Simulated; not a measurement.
# Calculations on Ag₁₂H₂N

## 1. Relaxation

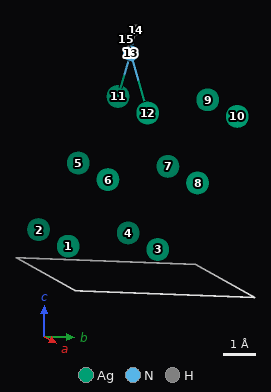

Starting structure of a slab of composition Ag₁₂H₂N. A ball-and-stick model of the cell of the calculation, outlined in the plane, without the vacuum (origin shifted), seen slightly off an axis.

It is NH2 on Ag(111), set down by a guess. The run was meant to prepare an end point of a later path (dissociation) calculation, from a guessed geometry; whether the relaxed structure still is that end point isn't judged here. 4 atoms are held fixed.

Theory: DFT PBE, scalar-relativistic, plane waves, PAW.

The input:
```yaml
crystal:
  lattice:
    - [5.784133, 0.0, 0.0]
    - [2.892067, 5.009207, 0.0]
    - [0.0, 0.0, 16.722725]
  atoms:
    - { symbol: Ag, position: [0.1666667, 0.1666667, 0.0597989] }
    - { symbol: Ag, position: [0.6666667, 0.1666667, 0.0597989] }
    - { symbol: Ag, position: [0.1666667, 0.6666667, 0.0597989] }
    - { symbol: Ag, position: [0.6666667, 0.6666667, 0.0597989] }
    - { symbol: Ag, position: [-0.1666667, 0.3333333, 0.2010057] }
    - { symbol: Ag, position: [0.3333333, 0.3333333, 0.2010057] }
    - { symbol: Ag, position: [-0.1666667, 0.8333333, 0.2010057] }
    - { symbol: Ag, position: [0.3333333, 0.8333333, 0.2010057] }
    - { symbol: Ag, position: [0.0, 0.0, 0.3422125] }
    - { symbol: Ag, position: [0.5, 0.0, 0.3422125] }
    - { symbol: Ag, position: [0.0, 0.5, 0.3422125] }
    - { symbol: Ag, position: [0.5, 0.5, 0.3422125] }
    - { symbol: "N", position: [0.259793, 0.4847502, 0.4420766] }
    - { symbol: H, position: [0.1000873, 0.5643507, 0.4779559] }
    - { symbol: H, position: [0.4194986, 0.4051497, 0.4779559] }
basis:
  ecutwfc: 420.0
kpoints:
  mp_grid: { grid: [3, 3, 1] }
hamiltonian:
  xc: pbe
scf:
  occupations: { method: gaussian, width: 0.15 }
  lower_state_search: "off"
relax:
  f_tol: 0.03
  max_steps: 60
  adjacent_minimum: "off"
  constraints: [{ sites: [0, 1, 2, 3] }]
output:
  write_density: true
  write_potential: true
  elf: true
  volumetric_format: npy
```

Run as
```bash
dft run input.yaml --threads 4 --pin off --max-ram 10240MiB --backend cpu --events-out ev --progress --plain --runs-dir out
```

**Where does the constrained relaxation end?**

H14 moves most: 0.88 Å at 73° to the normal (+c side). By element the largest moves are H 0.88 Å, Ag 0.28 Å, N 0.26 Å. The lattice vectors keep their values. Some distances before and after: Ag7–Ag11 2.892 → 3.089 Å, Ag1–Ag5 2.892 → 3.060 Å, Ag4–Ag5 2.892 → 3.036 Å, Ag5–Ag9 2.892 → 2.812 Å. Among the angles between lasting bonds that change: Ag11–N13–H15 157.1° → 115.3°, Ag12–N13–H14 153.2° → 117.0°, Ag11–N13–H14 89.0° → 117.0°. After 7 accepted moves (8 points after the start) the energy has fallen by 0.594 eV per cell of the calculation. The largest force component left free by the constraints goes from 0.7 to 0.0063 eV/Å. 1 step only repeated the SCF at the same geometry.

Step by step:

| step | E − E(0), meV/atom | largest force component, eV/Å | note |
| --- | --- | --- | --- |
| 0 | 0.00 | 0.6990 |  |
| 1 | -15.83 | 0.5001 |  |
| 2 | -23.18 | 0.8940 |  |
| 3 | -32.72 | 0.5004 |  |
| 4 | -38.38 | 0.1747 |  |
| 5 | -39.55 | 0.0832 |  |
| 6 | -39.59 | 0.0641 |  |
| 7 | -39.59 | 0.0061 |  |
| 8 | -39.59 | 0.0063 | same geometry, SCF repeated |

The structure at the end:

```
CELL_PARAMETERS angstrom
5.78413 0.00000 0.00000
2.89207 5.00921 0.00000
0.00000 0.00000 16.72273
ATOMIC_POSITIONS crystal
Ag 0.16667 0.16667 0.05980
Ag 0.66667 0.16667 0.05980
Ag 0.16667 0.66667 0.05980
Ag 0.66667 0.66667 0.05980
Ag 0.83044 0.33913 0.21254
Ag 0.33152 0.33700 0.20517
Ag 0.83744 0.82920 0.20421
Ag 0.33337 0.82924 0.20421
Ag 0.00356 0.99296 0.34490
Ag 0.50764 0.98473 0.34147
Ag 0.99899 0.48943 0.35837
Ag 0.51167 0.48938 0.35838
N 0.25100 0.49803 0.45691
H 0.16881 0.66243 0.49295
H 0.33277 0.33443 0.49329
```

The end point in the same view:

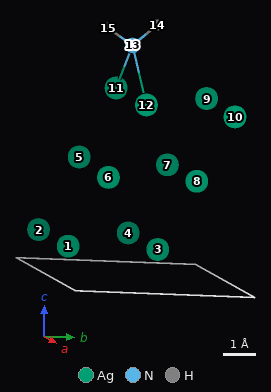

Limits of the set-up: the cell has an odd number of electrons but was run without spin polarisation; the periodic images lie only 5.8 Å apart, so the values are limited by the cell's size.

## 2. Relaxation

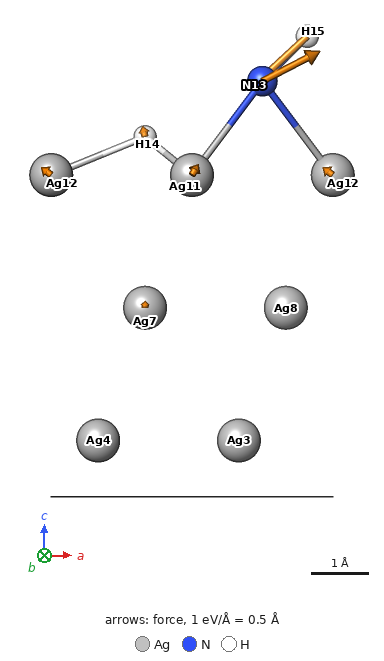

Starting geometry of a slab of composition Ag12H2N with the computed forces as orange arrows. A ball-and-stick model of the cell of the calculation, outlined in the plane, without the vacuum (origin shifted), seen along the b axis.

It is NH2 on Ag(111), set down by a guess. The run was meant to prepare an end point of a later path (dissociation) calculation, from a guessed geometry; whether the relaxed structure still is that end point isn't judged here. 4 atoms are held fixed.

Method: DFT PBE, scalar-relativistic, plane waves, PAW.

The input:
```yaml
crystal:
  lattice:
    - [5.784133, 0.0, 0.0]
    - [2.892067, 5.009207, 0.0]
    - [0.0, 0.0, 16.722725]
  atoms:
    - { symbol: Ag, position: [0.16666668, 0.16666665, 0.05979887] }
    - { symbol: Ag, position: [0.66666672, 0.16666665, 0.05979887] }
    - { symbol: Ag, position: [0.16666668, 0.6666666, 0.05979887] }
    - { symbol: Ag, position: [0.66666672, 0.6666666, 0.05979887] }
    - { symbol: Ag, position: [-0.16666668, 0.3333333, 0.20100567] }
    - { symbol: Ag, position: [0.33333336, 0.3333333, 0.20100567] }
    - { symbol: Ag, position: [-0.16666668, 0.83333325, 0.20100567] }
    - { symbol: Ag, position: [0.33333336, 0.83333325, 0.20100567] }
    - { symbol: Ag, position: [0.0, 0.0, 0.34221248] }
    - { symbol: Ag, position: [0.50000004, 0.0, 0.34221248] }
    - { symbol: Ag, position: [0.0, 0.49999995, 0.34221248] }
    - { symbol: Ag, position: [0.50000004, 0.49999995, 0.34221248] }
    - { symbol: "N", position: [0.25000002, 0.49999995, 0.44207659] }
    - { symbol: H, position: [0.8333334, 0.3333333, 0.38287571] }
    - { symbol: H, position: [0.4097057, 0.42039947, 0.48991568] }
basis:
  ecutwfc: 420.0
kpoints:
  mp_grid: { grid: [3, 3, 1] }
hamiltonian:
  xc: pbe
scf:
  occupations: { method: gaussian, width: 0.15 }
  lower_state_search: "off"
relax:
  f_tol: 0.03
  max_steps: 60
  adjacent_minimum: "off"
  constraints: [{ sites: [0, 1, 2, 3] }]
output:
  write_density: true
  write_potential: true
  elf: true
  volumetric_format: npy
```

Command:
```bash
dft run input.yaml --threads 4 --pin off --max-ram 10240MiB --backend cpu --events-out ev --progress --plain --runs-dir out
```

What follows when this structure is relaxed?

It isn't relaxed: the largest force vector, on H15, is 2.87 eV/Å. The final displacements have little in common with the starting forces (cosine between the two patterns 0.25). After 10 accepted moves (11 points after the start) the energy has fallen by 1.083 eV per cell of the calculation. Largest force component left free by the constraints: 2 eV/Å at the start, 0.013 eV/Å at the end. 1 step only repeated the SCF at the same geometry. The atom that moves furthest is Ag9 (1.23 Å along the normal (+c)). Largest moves by element: Ag 1.23 Å, H 0.93 Å, N 0.64 Å. The cell stays as it was. Near-neighbour distances that change, for instance: Ag9–N13 3.010 → 2.048 Å, Ag7–Ag9 2.892 → 3.836 Å, Ag8–Ag9 2.892 → 3.834 Å, Ag5–Ag9 2.892 → 3.752 Å. Bond angles that change, for instance: Ag11–N13–H15 159.4° → 118.1°, Ag12–N13–H15 97.7° → 118.2°, Ag11–H14–Ag12 106.7° → 95.0°.

Limits of the set-up: the cell has an odd number of electrons but was run without spin polarisation; the periodic images lie only 5.8 Å apart, so the values are limited by the cell's size.

## 3. Path

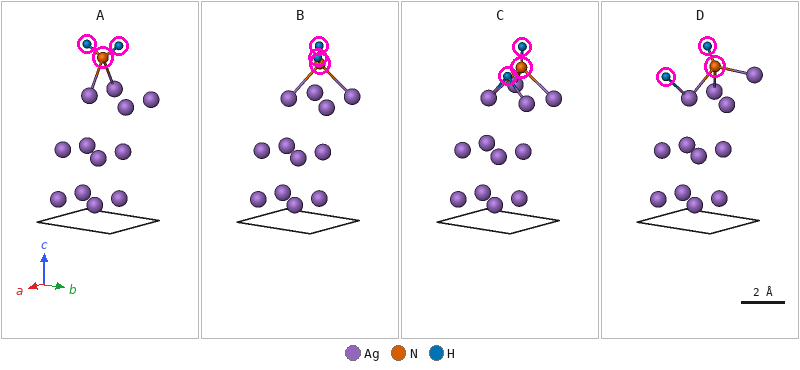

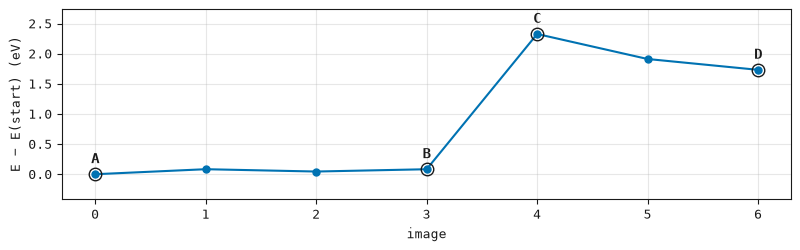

A search for the minimum-energy path of NH2 on Ag(111) (15 atoms in the cell) by the nudged elastic band. Images are numbered from 0 (start) to 6 (end). Frames A to D are images 0, 3, 4, 6. A ball-and-stick model of the simulation cell, with the vacuum cut short (origin moved), seen slightly off an axis. The atoms that move most are ringed. Bonds to atoms that aren't drawn are left out.

Computed with DFT PBE, scalar-relativistic, plane waves, PAW. Set-up: plane-wave cutoff 420 eV; k-point mesh 3 × 3 × 1; Gaussian smearing 0.15 eV; 4 atoms held fixed; 5 movable images; climbing image; force threshold 0.03 eV/Å; iteration limit 63; starting path by image-dependent pair potential.

Describe the mechanism and the energy profile.

Answer. The highest point, image 4, lies 2.33 eV above the start and 0.59 eV above the end; the end is at +1.73 eV relative to the start. The path has more than one stage, and so few images may leave a stage unresolved. An H atom travels furthest, 3.47 Å from end to end, on a path that bends up to 1.34 Å away from the straight line. At the highest image its nearest neighbour (Ag) is 1.76 Å away, against 1.02 Å at the start, and the surrounding atoms stand up to 1.47 Å off the mean of their end positions. Breaking: H–N (1.02 → 3.17 Å). The band converged in 47 iterations. The climbing image converged on the top of the path. A check of its curvatures didn't confirm a first-order saddle.

Limits of the set-up: the cell has an odd number of electrons but was run without spin polarisation; the periodic images lie only 5.8 Å apart, so the values are limited by the cell's size.

Cost: 36 min on 4 threads of Intel(R) Xeon(R) Platinum 8488C (Sapphire Rapids) (shared host), peak memory 2.7 GiB.
